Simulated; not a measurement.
Geometry relaxation, with input and output: C$_{4}$H$_{5}$O

System: C$_{4}$H$_{5}$O, multiplicity 2.
Method: wB97X-V/def2-SVP, UKS.

Figures and captions count atoms from 1; the log counts them from 0 in places.

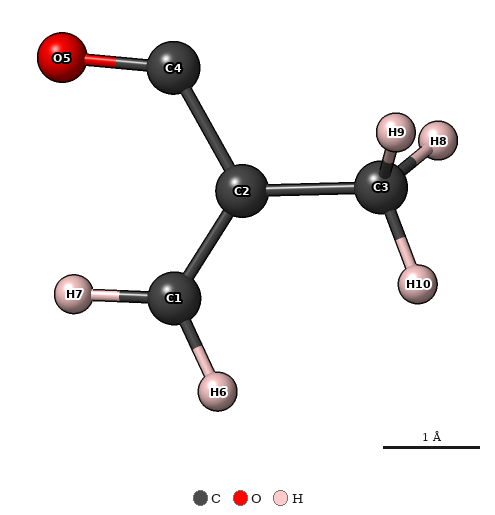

*The input geometry (ball-and-stick view, seen at a tilt; atoms are numbered from 1 in the order of the input).*

Bond lengths as drawn: C–C 1.33 to 1.49 Å, C–H 1.08 to 1.09 Å and C–O 1.20 Å.

Input
```yaml
crystal:
  periodic: [false, false, false]
  atoms:
    - {symbol: C, position_ang: [-2.115470, 0.766080, 0.491160]}
    - {symbol: C, position_ang: [-0.980280, 0.074110, 0.472930]}
    - {symbol: C, position_ang: [-0.703860, -1.102000, 1.351370]}
    - {symbol: C, position_ang: [0.066050, 0.518890, -0.491900]}
    - {symbol: O, position_ang: [-0.031390, 1.446280, -1.252800]}
    - {symbol: H, position_ang: [-2.923090, 0.503830, 1.164690]}
    - {symbol: H, position_ang: [-2.251020, 1.610120, -0.173900]}
    - {symbol: H, position_ang: [-0.492270, -1.995320, 0.759000]}
    - {symbol: H, position_ang: [0.174660, -0.928530, 1.977370]}
    - {symbol: H, position_ang: [-1.558440, -1.305430, 1.997330]}
basis:
  gaussian: {orbitals: def2-SVP}
hamiltonian: {xc: {name: wB97X-V}}
magnetization: {spin_polarized: true, initial_magnetization: 1}
relax: {}
```

Launched with:
```bash
dft run input.yaml --threads 8 --pin off --max-ram 17400MiB --events-out events.jsonl --progress --plain --runs-dir runs
```

Log
```
The last accepted step is kept in runs//last_step.txt (removed where the run ends without a failure and the disk answers)
Functional definition: wB97X-V
  name "wB97X-V"
  parameter omega = 0.3/bohr
  parameter cx = 0.167
  parameter cx1 = 0.603
  parameter cx2 = 1.194
  parameter css0 = 0.556
  parameter css1 = -0.257
  parameter cos0 = 1.219
  parameter cos1 = -1.850
  parameter b = 6.0
  parameter c = 0.01
  exchange = spin_sum(e_x_unif_sr(omega)*poly(b97_u_x, 1 - cx, cx1, cx2)) + cx*exact_x_sr(omega) + exact_x_lr(omega)
  correlation = spin_sum(e_c_pw_same_spin*poly(b97_u_same, css0, css1))
      + integral(e_c_pw_opposite_spin*poly(b97_u_opposite, cos0, cos1)) + vv10(b, c)
1081 factors; integrals over basis functions are off by at most 2.6e-4 eV
319 factors; integrals over basis functions are off by at most 3.9e-7 eV
mean field evaluation 1: about -6264.2112 eV, gradient 2.8e1 eV
mean field evaluation 2: about -6263.9315 eV, gradient 3.3e1 eV
mean field evaluation 4: about -6267.6105 eV, gradient 1.4e0 eV
mean field evaluation 8: about -6267.6549 eV, gradient 5.7e-2 eV
mean field evaluation 16: about -6267.6550 eV, gradient 1.4e-3 eV
mean field -6267.65496185 eV, -230.3320714787 hartree, gradient 2.8e-5 eV, S^2 0.753201; 0 other end points of the search recorded, 0 dependent functions left out
the calculation of the forces begins
reference -6267.65496056 eV, -230.3320714314 hartree; 19, 18 occupied and 76, 77 virtual orbitals, 1081 factors
relax step   1: F+E_penalty+E_count = -6267.65496185 eV  Δ(F+E_penalty+E_count) = +0.000e0 eV  max|allowed force component| = 1.514e0 eV/Å  Δτ_max = 0.0000 Å  (41 SCF iters, accepted)
these checks for a lower state are left out or cut short: starts, cluster_reference, orbital_swaps, neighbouring_geometries, increment
1081 factors; integrals over basis functions are off by at most 2.7e-4 eV
319 factors; integrals over basis functions are off by at most 3.9e-7 eV
mean field -6267.70016532 eV, -230.3337326758 hartree, gradient 1.9e-5 eV, S^2 0.753173; 0 other end points of the search recorded, 0 dependent functions left out
the calculation of the forces begins
reference -6267.70016403 eV, -230.3337326283 hartree; 19, 18 occupied and 76, 77 virtual orbitals, 1081 factors
relax step   2: F+E_penalty+E_count = -6267.70016532 eV  Δ(F+E_penalty+E_count) = -4.520e-2 eV  max|allowed force component| = 3.530e-1 eV/Å  Δτ_max = 0.0479 Å  (45 SCF iters, accepted)
these checks for a lower state are left out or cut short: starts, cluster_reference, orbital_swaps, neighbouring_geometries, increment
1081 factors; integrals over basis functions are off by at most 2.7e-4 eV
319 factors; integrals over basis functions are off by at most 3.9e-7 eV
mean field evaluation 32: about -6267.6718 eV, gradient 8.0e-3 eV
mean field -6267.70435672 eV, -230.3338867069 hartree, gradient 1.6e-5 eV, S^2 0.753156; 0 other end points of the search recorded, 0 dependent functions left out
the calculation of the forces begins
reference -6267.70435543 eV, -230.3338866593 hartree; 19, 18 occupied and 76, 77 virtual orbitals, 1081 factors
relax step   3: F+E_penalty+E_count = -6267.70435672 eV  Δ(F+E_penalty+E_count) = -4.191e-3 eV  max|allowed force component| = 4.286e-2 eV/Å  Δτ_max = 0.0242 Å  (47 SCF iters, accepted)
these checks for a lower state are left out or cut short: starts, cluster_reference, orbital_swaps, neighbouring_geometries, increment
1081 factors; integrals over basis functions are off by at most 2.7e-4 eV
319 factors; integrals over basis functions are off by at most 3.9e-7 eV
mean field -6267.70432710 eV, -230.3338856184 hartree, gradient 1.2e-5 eV, S^2 0.753151; 0 other end points of the search recorded, 0 dependent functions left out
the calculation of the forces begins
reference -6267.70432581 eV, -230.3338855708 hartree; 19, 18 occupied and 76, 77 virtual orbitals, 1081 factors
relax step   4: F+E_penalty+E_count = -6267.70432710 eV  Δ(F+E_penalty+E_count) = +2.962e-5 eV  max|allowed force component| = 4.327e-2 eV/Å  Δτ_max = 0.0061 Å  (41 SCF iters, rejected (line search))
these checks for a lower state are left out or cut short: starts, cluster_reference, orbital_swaps, neighbouring_geometries, increment
1081 factors; integrals over basis functions are off by at most 2.7e-4 eV
319 factors; integrals over basis functions are off by at most 3.9e-7 eV
mean field -6267.70448101 eV, -230.3338912744 hartree, gradient 2.6e-5 eV, S^2 0.753151; 0 other end points of the search recorded, 0 dependent functions left out
the calculation of the forces begins
reference -6267.70447971 eV, -230.3338912267 hartree; 19, 18 occupied and 76, 77 virtual orbitals, 1081 factors
relax step   5: F+E_penalty+E_count = -6267.70448101 eV  Δ(F+E_penalty+E_count) = -1.243e-4 eV  max|allowed force component| = 6.505e-3 eV/Å  Δτ_max = 0.0030 Å  (40 SCF iters, accepted)
1081 factors; integrals over basis functions are off by at most 2.7e-4 eV
319 factors; integrals over basis functions are off by at most 3.9e-7 eV
mean field evaluation 64: about -6267.7045 eV, gradient 5.1e-3 eV
```

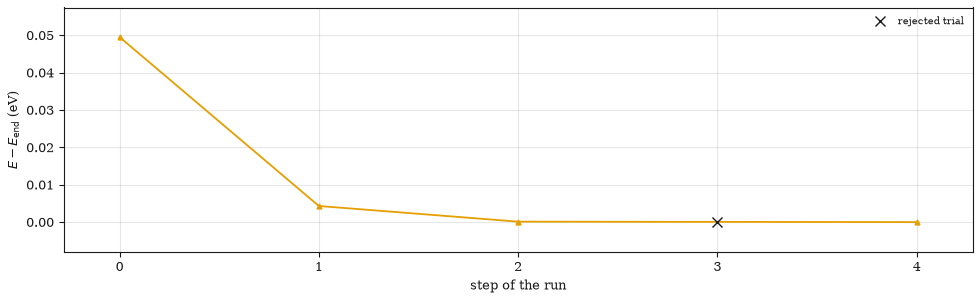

*Progress of the relaxation, step by step (the first geometry is step 0 here and step 1 in the log).*

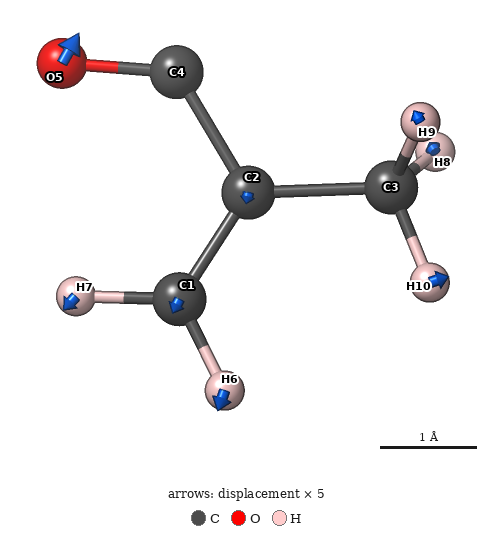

*The starting structure with the displacements as blue arrows, magnified 5 times (ball-and-stick view, seen at a tilt). The two geometries are laid on each other by the best rigid fit.*

O5 moves most after the best rigid fit: 0.075 Å. Largest moves by element: O 0.075 Å, H 0.047 Å, C 0.034 Å. Distances before and after: C4–O5 1.204 → 1.184 Å, C1–H6 1.084 → 1.096 Å, C1–C2 1.330 → 1.340 Å, C3–H10 1.090 → 1.100 Å. Among the angles that change: C2–C4–O5 125.6° → 128.1°, C3–C2–C4 119.0° → 116.9°. After 4 geometry steps the energy has fallen by 0.050 eV. The largest force component goes from 1.5 to 0.0065 eV/Å. The line search rejected the trial step at point 3 (counted from 0) and went back. (Atoms are counted from 1 in the order of the input.)

```
mean field -6267.70448101 eV, -230.3338912744 hartree, gradient 2.6e-5 eV, S^2 0.753151; 1 other end points of the search recorded, 0 dependent functions left out
the calculation of the forces begins
reference -6267.70447971 eV, -230.3338912267 hartree; 19, 18 occupied and 76, 77 virtual orbitals, 1081 factors
Total energy: -6267.70447971 eV, -230.3338912267 hartree
Atom 0 at    -2.146130     0.781507     0.494555 Å, force    -0.001876    -0.003235    -0.003351 eV/Å
Atom 1 at    -1.003728     0.080826     0.480112 Å, force    -0.005621    -0.002969     0.006505 eV/Å
Atom 2 at    -0.696147    -1.105681     1.350394 Å, force     0.002305    -0.000451     0.000247 eV/Å
Atom 3 at     0.065907     0.512753    -0.486160 Å, force    -0.002079     0.000982     0.000239 eV/Å
Atom 4 at     0.034423     1.410486    -1.256933 Å, force     0.006203    -0.002300    -0.001177 eV/Å
Atom 5 at    -2.966241     0.520640     1.173275 Å, force    -0.001893     0.004648    -0.000666 eV/Å
Atom 6 at    -2.283194     1.634471    -0.178323 Å, force    -0.000175    -0.000114     0.003082 eV/Å
Atom 7 at    -0.478258    -1.993923     0.734069 Å, force     0.000525     0.003706    -0.000767 eV/Å
Atom 8 at     0.197997    -0.914231     1.966973 Å, force    -0.000833     0.000983    -0.003394 eV/Å
Atom 9 at    -1.539739    -1.338819     2.017288 Å, force     0.003444    -0.001251    -0.000719 eV/Å
Dipole moment:    -0.326298    -0.236607     0.386661 e Å
```

Trajectory as extended XYZ (Å, eV, eV/Å), 5 frames, from step=1 to step=5
```
10
Properties=species:S:1:pos:R:3:forces:R:3 step=1 energy=-6267.65496
C    -2.1155    0.7661    0.4912   -0.2679   0.2078  -0.0374
C    -0.9803    0.0741    0.4729    0.2495  -0.2997   0.1262
C    -0.7039   -1.1020    1.3514    0.1124   0.0034  -0.0638
C     0.0660    0.5189   -0.4919   -0.1290   1.5139  -1.2587
O    -0.0314    1.4463   -1.2528    0.3813  -1.3698   0.9939
H    -2.9231    0.5038    1.1647   -0.3383  -0.0924   0.2681
H    -2.2510    1.6101   -0.1739   -0.0940   0.3385  -0.2442
H    -0.4923   -1.9953    0.7590    0.0461  -0.2910  -0.2174
H     0.1747   -0.9285    1.9774    0.2824   0.0876   0.2145
H    -1.5584   -1.3054    1.9973   -0.2424  -0.0982   0.2188
10
Properties=species:S:1:pos:R:3:forces:R:3 step=2 energy=-6267.70017
C    -2.1364    0.7771    0.4924    0.0460  -0.0124  -0.0086
C    -0.9931    0.0789    0.4755   -0.1006  -0.0593   0.1061
C    -0.6976   -1.1045    1.3501    0.0337  -0.0120  -0.0078
C     0.0670    0.5154   -0.4893   -0.0109   0.3530  -0.3040
O     0.0100    1.4222   -1.2542    0.1214  -0.2768   0.1764
H    -2.9513    0.5142    1.1716   -0.0872  -0.0193   0.0626
H    -2.2744    1.6285   -0.1770   -0.0253   0.0857  -0.0633
H    -0.4824   -1.9974    0.7441    0.0102  -0.0595  -0.0628
H     0.1906   -0.9209    1.9733    0.0681   0.0331   0.0425
H    -1.5476   -1.3254    2.0088   -0.0554  -0.0326   0.0589
10
Properties=species:S:1:pos:R:3:forces:R:3 step=3 energy=-6267.70436
C    -2.1448    0.7818    0.4948    0.0093  -0.0175  -0.0160
C    -1.0020    0.0810    0.4793   -0.0429  -0.0050   0.0345
C    -0.6965   -1.1056    1.3505    0.0133  -0.0072   0.0006
C     0.0665    0.5132   -0.4870   -0.0045   0.0127  -0.0090
O     0.0318    1.4119   -1.2566    0.0191  -0.0052  -0.0056
H    -2.9648    0.5192    1.1731    0.0025   0.0103  -0.0015
H    -2.2828    1.6341   -0.1789    0.0003  -0.0006   0.0099
H    -0.4791   -1.9947    0.7349   -0.0004   0.0091   0.0020
H     0.1975   -0.9150    1.9679   -0.0055   0.0002  -0.0073
H    -1.5408   -1.3378    2.0172    0.0087   0.0032  -0.0075
10
Properties=species:S:1:pos:R:3:forces:R:3 step=4 energy=-6267.70433 accepted=F
C    -2.1491    0.7793    0.4917    0.0278   0.0344   0.0433
C    -1.0056    0.0801    0.4796   -0.0070  -0.0087  -0.0085
C    -0.6960   -1.1056    1.3502   -0.0035  -0.0033  -0.0020
C     0.0658    0.5117   -0.4853   -0.0036  -0.0056   0.0089
O     0.0366    1.4082   -1.2573    0.0002   0.0069  -0.0070
H    -2.9671    0.5231    1.1749   -0.0053  -0.0093  -0.0183
H    -2.2827    1.6374   -0.1756   -0.0082  -0.0190  -0.0132
H    -0.4756   -1.9930    0.7334   -0.0003   0.0036   0.0030
H     0.1978   -0.9119    1.9667   -0.0037   0.0010  -0.0044
H    -1.5391   -1.3412    2.0170    0.0036  -0.0001  -0.0017
10
Properties=species:S:1:pos:R:3:forces:R:3 step=5 energy=-6267.70448
C    -2.1461    0.7815    0.4946   -0.0019  -0.0032  -0.0034
C    -1.0037    0.0808    0.4801   -0.0056  -0.0030   0.0065
C    -0.6961   -1.1057    1.3504    0.0023  -0.0005   0.0002
C     0.0659    0.5128   -0.4862   -0.0021   0.0010   0.0002
O     0.0344    1.4105   -1.2569    0.0062  -0.0023  -0.0012
H    -2.9662    0.5206    1.1733   -0.0019   0.0046  -0.0007
H    -2.2832    1.6345   -0.1783   -0.0002  -0.0001   0.0031
H    -0.4783   -1.9939    0.7341    0.0005   0.0037  -0.0008
H     0.1980   -0.9142    1.9670   -0.0008   0.0010  -0.0034
H    -1.5397   -1.3388    2.0173    0.0034  -0.0013  -0.0007
```

Summary

```json
{"quantity": "outcome", "value": "converged"}
{"quantity": "total energy", "value": "−230.333891 hartree"}
{"quantity": "basis functions", "value": "95"}
{"quantity": "largest force", "value": "0.009 eV/Å"}
{"quantity": "⟨S²⟩", "value": "0.753"}
{"quantity": "SCF solution under orbital rotations", "value": "stable"}
{"quantity": "dipole moment", "value": "2.68 D"}
{"quantity": "hardware", "value": "8 threads of Arm Neoverse V2, 24 GiB of memory available, shared host"}
{"quantity": "wall time", "value": "14 s (CPU time 96 s)"}
{"quantity": "peak memory", "value": "0.4 GiB"}
```
